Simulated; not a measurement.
# What HfO2 (model cell, started as fluorite) distorts into, part 2 of 3

Aim: this structure of HfO2 (model cell, started as fluorite) is to be tested for unstable modes, and one is followed downhill.

DFT PBE, scalar-relativistic, plane waves, PAW; PAW set soft_1.

So far, highest frequency on the path or at a solved wavevector (cm⁻¹): step 2 (response at finite wavevector) 676. Also lowest frequency on the path (cm⁻¹): step 2 -230.

### Step 6. Relaxation from the frozen mode

Starting from the lowest point found, all atoms and the cell are let go, so that strain and other modes of the same symmetry can join in.

input.yaml reads:

```yaml
crystal:
  lattice:
    - [0.0, -2.5490453536, -2.5490453536]
    - [0.0, 2.5490453536, -2.5490453536]
    - [5.0980907072, 0.0, 0.0]
  atoms:
    - { symbol: Hf, position: [0.5, 0.5, 0.5] }
    - { symbol: Hf, position: [0.0, 0.0, 0.0] }
    - { symbol: O, position: [0.0, 0.5, 0.7931534103] }
    - { symbol: O, position: [0.5, 0.0, 0.2068465897] }
    - { symbol: O, position: [0.0, 0.5, 0.2931534103] }
    - { symbol: O, position: [0.5, 0.0, 0.7068465897] }
kpoints:
  mp_grid: { grid: [6, 6, 6] }
hamiltonian:
  xc: pbe
  pseudopotentials: { kind: paw, paw: { folder: soft_1 } }
scf:
  occupations: { method: fixed }
output:
  forces: true
  stress: true
  eigenvalues: true
relax:
  adjacent_minimum: "off"
  f_tol: 0.002
  max_steps: 120
  cell: { stress_tol: 0.03 }
```

The run is started by

```sh
dft run input.yaml --threads 4 --pin off --max-ram 16384MiB --backend cpu --events-out ev --progress --plain --runs-dir out
```

Numbers of over 12 decimals in the logs are rounded to 6 here.

The log of the run:

```text
[...]
Crystal: 6 atoms, lattice volume = 66.251 Å³
Basis set: ecut = 420 eV, 1281 PW (Γ), exchange–correlation on 50×50×72 points (8 copies of the dense FFT grid, shifted against one another)
Bands: 46, of which v1, the nominal top of the filled ones, is band 38 counted from 1 (37 counted from 0)
Symmetry: 16 space group operations
[...]
k-points: 40 of 216
[...]
SCF iter   1: F=—  HF=-33725.755288 eV  |F-HF|=—  |Δ(HF+E_count)|=         —  Δρ=8.68e-2  dr2=3.75e0  ethr=3.10e-3  ⟨swp⟩=4.2  Hψ=5120  notcnv=0  defer=162
[...]
SCF iter  10: F=-33724.665462 eV  HF=-33724.665462 eV  |F-HF|=2.94e-9  |Δ(HF+E_count)|=   1.97e-7  Δρ=1.70e-6  dr2=9.85e-10  ethr=6.27e-11  ⟨swp⟩=4.1  Hψ=7858  notcnv=0
SCF 1 converged in 10 iterations: F = -33724.665462 eV  dr2 = 9.85e-10
[...]
relax step   1: F+E_penalty+E_count = -33724.66546224 eV  Δ(F+E_penalty+E_count) = +0.000e0 eV  max|allowed force component| = 7.223e-2 eV/Å  Δτ_max = 0.0000 Å  P = +4.125 GPa  Ω = 66.251 Å³  (10 SCF iters, dr2 threshold 1.00e-7 eV, accepted)
Crystal: 6 atoms, lattice volume = 67.881 Å³
Basis set: ecut = 420 eV, 1293 PW (Γ), exchange–correlation on 50×50×72 points (8 copies of the dense FFT grid, shifted against one another)
[...]
iter 1 solved again at ethr=1.57e-5 eV; its pass at ethr=3.10e-3 eV (dr2=1.19e-2 eV) is discarded
[...]
SCF iter   7: F=-33724.656996 eV  HF=-33724.656996 eV  |F-HF|=2.95e-7  |Δ(HF+E_count)|=   4.04e-6  Δρ=1.97e-5  dr2=2.09e-7  ethr=7.89e-10  ⟨swp⟩=12.0  Hψ=11424  notcnv=0
SCF 2 converged in 7 iterations: F = -33724.656996 eV  dr2 = 2.09e-7
relax step   2: F+E_penalty+E_count = -33724.65699630 eV  Δ(F+E_penalty+E_count) = +8.466e-3 eV  max|allowed force component| = 3.336e-1 eV/Å  Δτ_max = 0.0080 Å  P = -1.024 GPa  Ω = 67.881 Å³  energy of the carried Pulay correction = -5.148e-3 eV  (7 SCF iters, dr2 threshold 6.00e-7 eV, rejected (line search))
Crystal: 6 atoms, lattice volume = 67.598 Å³
Basis set: ecut = 420 eV, 1297 PW (Γ), exchange–correlation on 50×50×72 points (8 copies of the dense FFT grid, shifted against one another)
[...]
SCF iter  10: F=-33724.706044 eV  HF=-33724.706044 eV  |F-HF|=7.28e-12  |Δ(HF+E_count)|=  1.38e-10  Δρ=1.07e-7  dr2=4.79e-12  ethr=1.00e-12  ⟨swp⟩=12.7  Hψ=12192  notcnv=0
SCF 3 converged in 10 iterations: F = -33724.706044 eV  dr2 = 4.79e-12
relax step   3: F+E_penalty+E_count = -33724.70604429 eV  Δ(F+E_penalty+E_count) = -4.058e-2 eV  max|allowed force component| = 1.692e-1 eV/Å  Δτ_max = 0.0143 Å  P = -0.143 GPa  Ω = 67.598 Å³  energy of the carried Pulay correction = -4.263e-3 eV  (10 SCF iters, accepted)
[...]
relax step   4: F+E_penalty+E_count = -33724.71811288 eV  Δ(F+E_penalty+E_count) = -1.207e-2 eV  max|allowed force component| = 1.170e-1 eV/Å  Δτ_max = 0.0236 Å  P = +0.093 GPa  Ω = 67.869 Å³  energy of the carried Pulay correction = -5.108e-3 eV  (6 SCF iters, dr2 threshold 6.00e-7 eV, accepted)
[...]
relax step   5: F+E_penalty+E_count = -33724.72254988 eV  Δ(F+E_penalty+E_count) = -4.437e-3 eV  max|allowed force component| = 5.629e-4 eV/Å  Δτ_max = 0.0345 Å  P = -0.547 GPa  Ω = 68.566 Å³  energy of the carried Pulay correction = -7.272e-3 eV  (7 SCF iters, dr2 threshold 6.00e-7 eV, accepted)
[...]
relax step   6: F+E_penalty+E_count = -33724.72405893 eV  Δ(F+E_penalty+E_count) = -1.509e-3 eV  max|allowed force component| = 9.198e-3 eV/Å  Δτ_max = 0.0065 Å  P = +0.403 GPa  Ω = 68.175 Å³  energy of the carried Pulay correction = -6.062e-3 eV  (5 SCF iters, dr2 threshold 6.00e-7 eV, accepted)
[...]
relax step   7: F+E_penalty+E_count = -33724.72388363 eV  Δ(F+E_penalty+E_count) = +1.753e-4 eV  max|allowed force component| = 2.540e-4 eV/Å  Δτ_max = 0.0015 Å  P = +0.011 GPa  Ω = 68.318 Å³  energy of the carried Pulay correction = -6.504e-3 eV  (4 SCF iters, dr2 threshold 6.00e-7 eV, accepted)
[...]
relax step   8: F+E_penalty+E_count = -33724.73245466 eV  Δ(F+E_penalty+E_count) = -8.571e-3 eV  max|allowed force component| = 6.875e-4 eV/Å  Δτ_max = 0.0000 Å  P = +0.204 GPa  Ω = 68.318 Å³  stress off target by 3.83e-1 GPa  SCF on the basis re-selected at this cell (its energy is not comparable with the rows above)  (8 SCF iters)
[...]
relax step   9: F+E_penalty+E_count = -33724.73229105 eV  Δ(F+E_penalty+E_count) = +1.636e-4 eV  max|allowed force component| = 1.957e-4 eV/Å  Δτ_max = 0.0019 Å  P = +0.009 GPa  Ω = 68.411 Å³  energy of the carried Pulay correction = -2.726e-4 eV  (4 SCF iters, dr2 threshold 3.67e-7 eV, accepted)
[...]
SCF iter   7: F=-33724.732567 eV  HF=-33724.732567 eV  |F-HF|=7.28e-12  |Δ(HF+E_count)|=  2.91e-11  Δρ=7.00e-8  dr2=1.26e-12  ethr=1.00e-12  ⟨swp⟩=12.7  Hψ=11649  notcnv=0
SCF 10 converged in 7 iterations: F = -33724.732567 eV  dr2 = 1.26e-12
relax step  10: F+E_penalty+E_count = -33724.73256686 eV  Δ(F+E_penalty+E_count) = -2.758e-4 eV  max|allowed force component| = 1.614e-4 eV/Å  Δτ_max = 0.0000 Å  P = +0.012 GPa  Ω = 68.411 Å³  stress off target by 2.54e-2 GPa  SCF on the basis re-selected at this cell (its energy is not comparable with the rows above)  (7 SCF iters)
[...]
SCF converged after 7 iterations
Free energy (F): -33724.732567 eV
[...]
Internal energy: -33724.732567 eV  (E = F + TS)
E sigma→0 (E₀):  -33724.732567 eV
Fermi energy:    13.176968 eV
[...]
--- Forces (eV/Å), atoms counted from 1 ---
  atom   1  Hf     0.00000000     0.00000000     0.00000000
  atom   2  Hf    -0.00000000     0.00000000     0.00000000
  atom   3  O      0.00016145     0.00000000     0.00000000
  atom   4  O     -0.00016145     0.00000000    -0.00000000
  atom   5  O      0.00016145     0.00000000    -0.00000000
  atom   6  O     -0.00016145     0.00000000     0.00000000
  max |Σ_I F_I| component: 1.39e-17 eV/Å
--- Stress (GPa, compression-positive) ---
        0.025420       0.000000       0.000000
        0.000000       0.004799      -0.000000
        0.000000       0.000000       0.004799
  P = ⅓ Tr σ = 0.0117 GPa (0.117 kbar)
--- Band table (eV; the first three rows and the last of 40) ---
  k-point 0: bands = [... 34 lower, 12.3989, 13.0251, 13.1132, 13.1132, 17.8468, 17.8682, 19.0130, 19.1873, ... 4 higher]
  k-point 1: bands = [... 34 lower, 12.0428, 12.6106, 13.1289, 13.1289, 17.9430, 17.9879, 19.0457, 19.0811, ... 4 higher]
  k-point 2: bands = [... 34 lower, 12.3392, 12.3392, 13.1609, 13.1609, 18.1550, 18.3556, 18.8074, 19.0203, ... 4 higher]
  k-point 39: bands = [... 34 lower, 11.7233, 11.7233, 13.1034, 13.1034, 18.9922, 18.9922, 19.4145, 19.4145, ... 4 higher]
--- Relaxed structure (8 steps of the walk, 7 accepted, 2 SCFs on fresh bases) ---
  F+E_penalty+E_count = -33724.73256686 eV   max|allowed force component| = 1.614e-4 eV/Å   (the final SCF, on the basis selected at the relaxed cell)
  cell:  # Å, volume = 68.4112 Å³
    - [0, -2.548986, -2.548986]
    - [0, 2.548986, -2.548986]
    - [5.264562, 0, 0.0]
  atoms:
    - { symbol: Hf, position: [0.5, 0.5, 0.5] }
    - { symbol: Hf, position: [0, 0, 0] }
    - { symbol: O, position: [0.0, 0.5, 0.806740] }
    - { symbol: O, position: [0.5, 0.0, 0.193260] }
    - { symbol: O, position: [0.0, 0.5, 0.306740] }
    - { symbol: O, position: [0.5, 0.0, 0.693260] }
```

Wall time 23 s (4 threads of Arm Neoverse V1, shared host); peak memory 0.45 GiB; 87 s of CPU time.

The steps of the relaxation:

```csv
step,energy less that of the first step (eV),largest force component (eV/Å),pressure (GPa),volume (Å³)
1,0.0000,0.0722,4.12,66.25
2,0.0085,0.3336,-1.02,67.88
3,-0.0406,0.1692,-0.14,67.60
4,-0.0527,0.1170,0.09,67.87
5,-0.0571,0.0006,-0.55,68.57
6,-0.0586,0.0092,0.40,68.18
7,-0.0584,0.0003,0.01,68.32
8*,-0.0670,0.0007,0.20,68.32
9,-0.0668,0.0002,0.01,68.41
10*,-0.0671,0.0002,0.01,68.41
```

Relaxation steps marked * repeat the geometry before them on a plane-wave basis chosen anew for their cell, so energy and pressure can jump there. Relaxation step 2 was tried and not accepted.

Forces are held to the 16 operations that the run works with; a distortion that breaks them can't arise in this run.

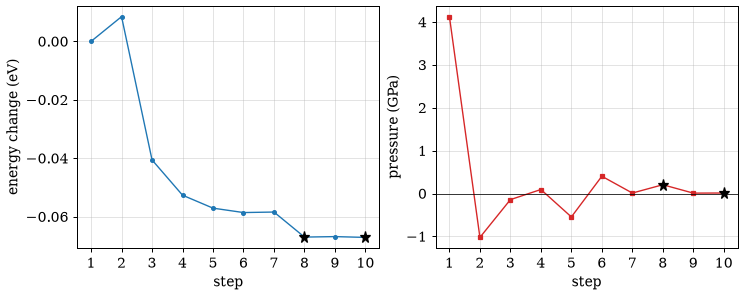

Energy and pressure along the relaxation. Stars mark steps on a basis chosen anew.

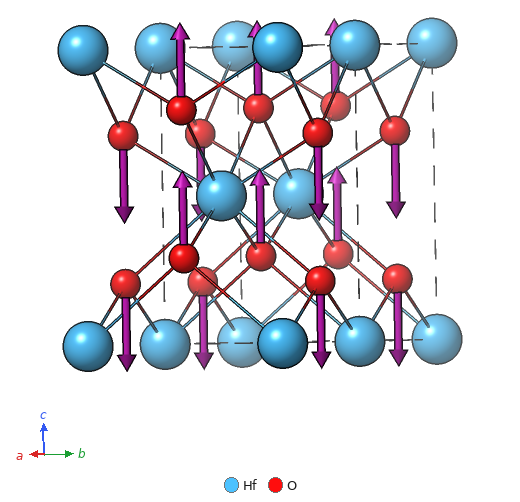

Displacements in the relaxation, exaggerated, measured against the changing cell; the longest in the cell stands for 0.07 Å. 2×1×1 cells are drawn. Some periodic images of atoms are drawn too.

```csv
"conventional cell, symmetrised",before,after,change
a (Å),3.605,3.605,-0.0 %
b (Å),3.605,3.605,-0.0 %
c (Å),5.098,5.265,+3.3 %
volume (Å³/atom),11.04,11.40,+3.3 %
```

The atoms that moved most (Å, as changes of fractional coordinates times the final cell):

```csv
atom,dx,dy,dz,length
O4,-0.072,0.000,0.000,0.072
O5,0.072,0.000,0.000,0.072
O6,-0.072,0.000,0.000,0.072
O3,0.072,0.000,0.000,0.072
```

This step gave:

* pressure: 0.01167 GPa
* gap on the k-mesh: 4.670 eV
* volume per atom: 11.40 Å³

The distorted start has space group P4_2/nmc; the relaxation ends in P4_2/nmc.

### Step 7. The new phase in its own primitive cell

The relaxed structure is symmetrised, reduced to its primitive cell and relaxed tightly, as its phonons need.

input.yaml, the sections that differ from step 6:

```yaml
crystal:
  lattice:
    - [3.6048112703, 0.0, 0.0]
    - [0.0, 3.6048112703, 0.0]
    - [0.0, 0.0, 5.2645623042]
  atoms:
    - { symbol: Hf, position: [0.5, 0.5, 0.5] }
    - { symbol: Hf, position: [0.0, 0.0, 0.0] }
    - { symbol: O, position: [0.0, 0.5, 0.806740315] }
    - { symbol: O, position: [0.5, 0.0, 0.193259685] }
    - { symbol: O, position: [0.0, 0.5, 0.306740315] }
    - { symbol: O, position: [0.5, 0.0, 0.693259685] }
kpoints:
  mp_grid: { grid: [6, 6, 4] }
relax:
  adjacent_minimum: "off"
  f_tol: 0.001
  max_steps: 60
  cell: { stress_tol: 0.01 }
# hamiltonian, scf, output: as in step 6
```

The log of the run:

```text
[...]
Crystal: 6 atoms, lattice volume = 68.411 Å³
Basis set: ecut = 420 eV, 1321 PW (Γ), exchange–correlation on 50×50×72 points (8 copies of the dense FFT grid, shifted against one another)
Bands: 46, of which v1, the nominal top of the filled ones, is band 38 counted from 1 (37 counted from 0)
Symmetry: 16 space group operations
[...]
k-points: 30 of 144
[...]
cell:  # Å, volume = 68.4159 Å³
    - [3.604797, 0, 0]
    - [0, 3.604797, 0]
    - [0, 0, 5.264966]
  atoms:
    - { symbol: Hf, position: [0.5, 0.5, 0.500000] }
    - { symbol: Hf, position: [0, 0, 0] }
    - { symbol: O, position: [0, 0.5, 0.806752] }
    - { symbol: O, position: [0.5, 0.0, 0.193248] }
    - { symbol: O, position: [0, 0.5, 0.306752] }
    - { symbol: O, position: [0.5, 0.0, 0.693248] }
[key lines of the parts left out:]
SCF converged after 7 iterations
Free energy (F): -33724.732470 eV
Fermi energy:    13.175867 eV
P = ⅓ Tr σ = -0.0006 GPa (-0.006 kbar)
```

Wall time 6.6 s (4 threads); peak memory 0.43 GiB.

Little changed from the start: no atom moved by 0.005 Å and no cell edge by 0.1 %.

Numbers from this step:

```
pressure           : -6.26e-4 GPa
direct gap on mesh : 4.733 eV
```

The largest force component left is 0.60 meV/Å and the pressure is -0.001 GPa, within the tolerances set. The cell now holds 11.40 Å³/atom.

(Continued in part 3 of 3.)

[Logs are printed without paths, hosts, clocks, repeated set-up lines and the standing remarks that a program may print on its own settings, such as how far it seeks lower states.]

[Hosts, paths, dates, database ids (printed as entryN), source tags and the programs' standing remarks are cut or masked in the printed files.]
